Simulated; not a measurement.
# Geometry relaxation of BH2O (charge −1)

The run: geometry relaxation of BH2O, charge −1. Method and program: r2SCAN/def2-SVP, RKS.

The geometry comes from this level: PBE0-D4/def2-TZVP. Figures and captions count atoms from 1; the log counts them from 0 in places.

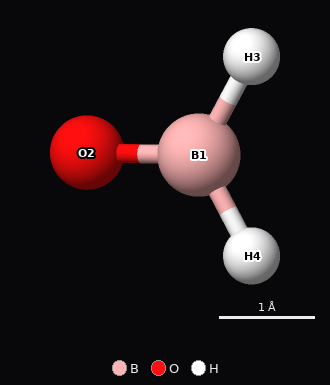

Figure 1. The starting structure (ball-and-stick view, seen at a tilt; atoms are numbered from 1 in the order of the input).

Input file
```yaml
crystal:
  periodic: [false, false, false]
  atoms:
    - symbol: B
      position_ang: [-0.001100, -0.010300, -0.015100]
    - symbol: O
      position_ang: [1.025300, -0.340800, 0.676900]
    - symbol: H
      position_ang: [-1.052600, -0.587700, 0.151600]
    - symbol: H
      position_ang: [0.083900, 0.878500, -0.833600]
basis:
  gaussian: {orbitals: def2-SVP}
total_charge: -1
hamiltonian: {xc: {name: r2SCAN}}
relax: {}
```

Command:
```bash
dft run run.yaml --threads 1 --pin off --max-ram 3480MiB --events-out events.jsonl --progress --plain --runs-dir runs
```

Log
```
The last accepted step is kept in runs//last_step.txt (removed where the run ends without a failure and the disk answers)
Functional definition: r2SCAN
  name "r2SCAN"
  parameter k0 = 0.174
  parameter k1 = 0.065
  parameter a1 = 4.9479
  exchange = r2scan_x(k0 = k0, k1 = k1, a1 = a1)
  correlation = r2scan_c
413 factors; their error is unknown
mean field evaluation 1: about -2751.6227 eV, gradient 2.4e1 eV
mean field evaluation 2: about -2747.9016 eV, gradient 5.0e1 eV
mean field evaluation 4: about -2753.0216 eV, gradient 8.9e-1 eV
mean field evaluation 8: about -2753.0165 eV, gradient 3.1e-2 eV
mean field -2753.01654893 eV, -101.1714921116 hartree, gradient 1.6e-5 eV, S^2 0.000000; 0 other end points of the search recorded, 0 dependent functions left out
the calculation of the forces begins
reference -2753.01655564 eV, -101.1714923582 hartree; 8, 8 occupied and 30, 30 virtual orbitals, 413 factors
relax step   1: F+E_penalty+E_count = -2753.01654893 eV  Δ(F+E_penalty+E_count) = +0.000e0 eV  max|allowed force component| = 1.352e0 eV/Å  Δτ_max = 0.0000 Å  (24 SCF iters, accepted)
these checks for a lower state are left out or cut short: starts, cluster_reference, orbital_swaps, neighbouring_geometries, increment
413 factors; their error is unknown
mean field evaluation 16: about -2753.1398 eV, gradient 3.0e-2 eV
mean field -2753.13233287 eV, -101.1757470930 hartree, gradient 4.3e-6 eV, S^2 0.000000; 0 other end points of the search recorded, 0 dependent functions left out
the calculation of the forces begins
reference -2753.13233956 eV, -101.1757473388 hartree; 8, 8 occupied and 30, 30 virtual orbitals, 413 factors
relax step   2: F+E_penalty+E_count = -2753.13233287 eV  Δ(F+E_penalty+E_count) = -1.158e-1 eV  max|allowed force component| = 7.934e-1 eV/Å  Δτ_max = 0.0422 Å  (26 SCF iters, accepted)
these checks for a lower state are left out or cut short: starts, cluster_reference, orbital_swaps, neighbouring_geometries, increment
413 factors; their error is unknown
mean field -2753.15337930 eV, -101.1765205349 hartree, gradient 2.6e-5 eV, S^2 0.000000; 0 other end points of the search recorded, 0 dependent functions left out
the calculation of the forces begins
reference -2753.15338601 eV, -101.1765207815 hartree; 8, 8 occupied and 30, 30 virtual orbitals, 413 factors
relax step   3: F+E_penalty+E_count = -2753.15337930 eV  Δ(F+E_penalty+E_count) = -2.105e-2 eV  max|allowed force component| = 1.908e-1 eV/Å  Δτ_max = 0.0267 Å  (26 SCF iters, accepted)
these checks for a lower state are left out or cut short: starts, cluster_reference, orbital_swaps, neighbouring_geometries, increment
413 factors; their error is unknown
mean field evaluation 32: about -2753.1618 eV, gradient 2.9e-4 eV
mean field -2753.15412860 eV, -101.1765480713 hartree, gradient 1.6e-5 eV, S^2 0.000000; 0 other end points of the search recorded, 0 dependent functions left out
the calculation of the forces begins
reference -2753.15413532 eV, -101.1765483181 hartree; 8, 8 occupied and 30, 30 virtual orbitals, 413 factors
relax step   4: F+E_penalty+E_count = -2753.15412860 eV  Δ(F+E_penalty+E_count) = -7.493e-4 eV  max|allowed force component| = 3.031e-2 eV/Å  Δτ_max = 0.0075 Å  (27 SCF iters, accepted)
these checks for a lower state are left out or cut short: starts, cluster_reference, orbital_swaps, neighbouring_geometries, increment
413 factors; their error is unknown
mean field -2753.15416629 eV, -101.1765494562 hartree, gradient 7.9e-5 eV, S^2 0.000000; 0 other end points of the search recorded, 0 dependent functions left out
the calculation of the forces begins
reference -2753.15417300 eV, -101.1765497030 hartree; 8, 8 occupied and 30, 30 virtual orbitals, 413 factors
relax step   5: F+E_penalty+E_count = -2753.15416629 eV  Δ(F+E_penalty+E_count) = -3.768e-5 eV  max|allowed force component| = 2.201e-3 eV/Å  Δτ_max = 0.0017 Å  (18 SCF iters, accepted)
```

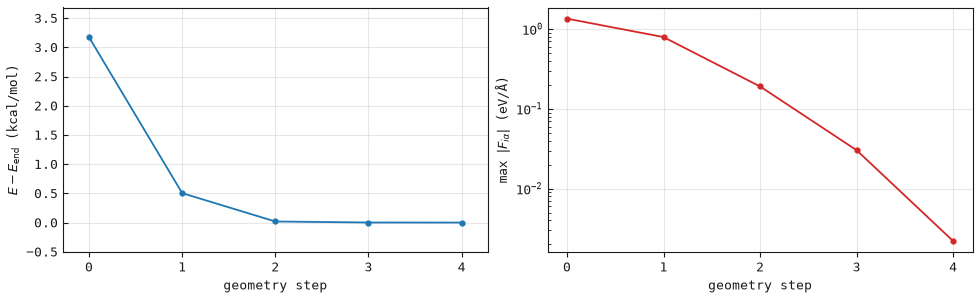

Figure 2. Progress of the relaxation, step by step (the first geometry is step 0 here and step 1 in the log).

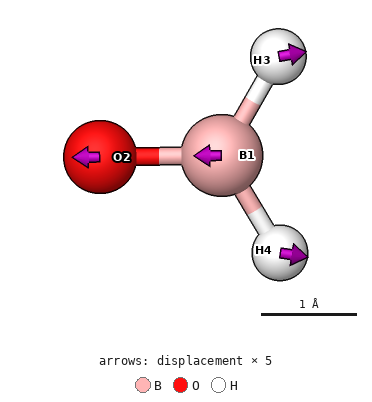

Figure 3. The starting structure with the displacements as pink arrows, magnified 5 times (ball-and-stick view, seen at a tilt). The two geometries are laid on each other by the best rigid fit. The largest moves after the best rigid fit, 0.062 Å, are those of H3 and H4. Largest moves by element: H 0.062 Å, B 0.061 Å, O 0.061 Å. Among the contacts that change: B1–H3 1.211 → 1.285 Å. Among the angles that change: H3–B1–H4 120.2° → 111.2°, O2–B1–H3 119.9° → 124.4°. Over 4 geometry steps the energy falls by 3.17 kcal/mol. Largest force component: 1.4 eV/Å at the start, 0.0022 eV/Å at the end. (Atoms are counted from 1 in the order of the input.)

```
413 factors; their error is unknown
mean field -2753.15416629 eV, -101.1765494562 hartree, gradient 7.9e-5 eV, S^2 0.000000; 1 other end points of the search recorded, 0 dependent functions left out
the calculation of the forces begins
reference -2753.15417300 eV, -101.1765497030 hartree; 8, 8 occupied and 30, 30 virtual orbitals, 413 factors
Total energy: -2753.15417300 eV, -101.1765497030 hartree
Atom 0 at     0.048054    -0.026083     0.017996 Å, force     0.000551    -0.000180     0.000374 eV/Å
Atom 1 at     1.074315    -0.356606     0.709969 Å, force    -0.002201     0.000710    -0.001485 eV/Å
Atom 2 at    -1.107346    -0.579210     0.123426 Å, force     0.001503     0.000611    -0.000033 eV/Å
Atom 3 at     0.040477     0.901599    -0.871591 Å, force     0.000147    -0.001141     0.001144 eV/Å
Dipole moment:     0.122160    -0.039343     0.082368 e Å
```

Trajectory as extended XYZ (Å, eV, eV/Å), 5 frames, from step=1 to step=5
```
4
Properties=species:S:1:pos:R:3:forces:R:3 step=1 energy=-2753.01655
B    -0.0011   -0.0103   -0.0151    1.1705  -0.3746   0.7869
O     1.0253   -0.3408    0.6769    0.5545  -0.1790   0.3743
H    -1.0526   -0.5877    0.1516   -1.3516  -0.3538  -0.1571
H     0.0839    0.8785   -0.8336   -0.3733   0.9074  -1.0042
4
Properties=species:S:1:pos:R:3:forces:R:3 step=2 energy=-2753.13233
B     0.0267   -0.0192    0.0036    0.7934  -0.2546   0.5341
O     1.0591   -0.3517    0.6997   -0.1509   0.0485  -0.1017
H    -1.0863   -0.5816    0.1334   -0.4922  -0.1171  -0.0683
H     0.0560    0.8922   -0.8569   -0.1503   0.3232  -0.3641
4
Properties=species:S:1:pos:R:3:forces:R:3 step=3 energy=-2753.15338
B     0.0481   -0.0261    0.0180    0.1890  -0.0607   0.1273
O     1.0776   -0.3576    0.7122   -0.1908   0.0614  -0.1286
H    -1.1060   -0.5749    0.1198   -0.0290  -0.0389   0.0265
H     0.0359    0.8983   -0.8701    0.0308   0.0382  -0.0252
4
Properties=species:S:1:pos:R:3:forces:R:3 step=4 energy=-2753.15413
B     0.0474   -0.0259    0.0175    0.0303  -0.0097   0.0204
O     1.0741   -0.3565    0.7098   -0.0277   0.0089  -0.0187
H    -1.1077   -0.5804    0.1245    0.0073   0.0115  -0.0083
H     0.0418    0.9025   -0.8720   -0.0099  -0.0107   0.0066
4
Properties=species:S:1:pos:R:3:forces:R:3 step=5 energy=-2753.15417
B     0.0481   -0.0261    0.0180    0.0006  -0.0002   0.0004
O     1.0743   -0.3566    0.7100   -0.0022   0.0007  -0.0015
H    -1.1073   -0.5792    0.1234    0.0015   0.0006   0.0000
H     0.0405    0.9016   -0.8716    0.0001  -0.0011   0.0011
```

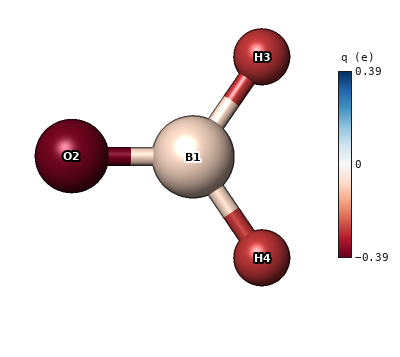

Figure 4. Mulliken charges, as the colour of each atom (ball-and-stick view, seen on its broad side; atoms are numbered from 1 in the order of the input). By element: B −0.08, O −0.37 and H −0.28 e.

Summary

| quantity | value |
| --- | --- |
| outcome | converged |
| total energy | −101.176550 hartree |
| basis functions | 38 |
| largest force | 0.003 eV/Å |
| SCF solution under orbital rotations | stable |
| hardware | 1 thread of Arm Neoverse V2, 24 GiB of memory available, shared host |
| wall time | 4.2 s |
| peak memory | 0.1 GiB |
